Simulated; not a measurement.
# Bands of 1T-CaCl₂ 3 layers along high-symmetry lines

1T-CaCl₂ 3 layers, a = 4.074 Å in the plane. The plot shows bands taken from a PBE calculation by the program (a plane-wave cutoff of 420 eV and 12 × 12 × 1 k-points). Zero is the top of the valence band.

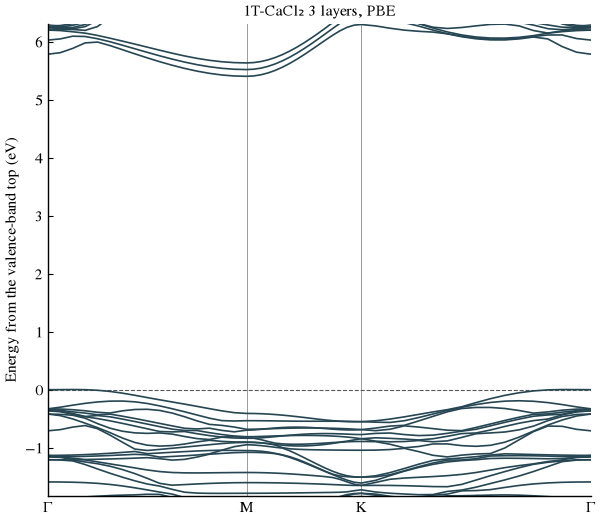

Along this path the valence-band top lies between Γ and M (about 12 % of the way from Γ) and the conduction-band bottom at M. The gap between them is 5.40 eV and indirect; the smallest vertical gap is 5.78 eV, between M and Γ (about 25 % of the way from M). Gaps from PBE tend to fall short of measured ones, often by a third or more.

```
point  highest filled (eV)  lowest empty (eV)  difference (eV)
    Γ                 0.00               5.78             5.79
    M                −0.41               5.40             5.81
    K                −0.55               6.30             6.85
```

Measured cost: 48 s on 4 threads of Arm Neoverse N1, shared host (SCF, bands and DOS, PBE-D3(BJ), CaCl2, 9 atoms, k-mesh 12×12×1, cutoff 420 eV).
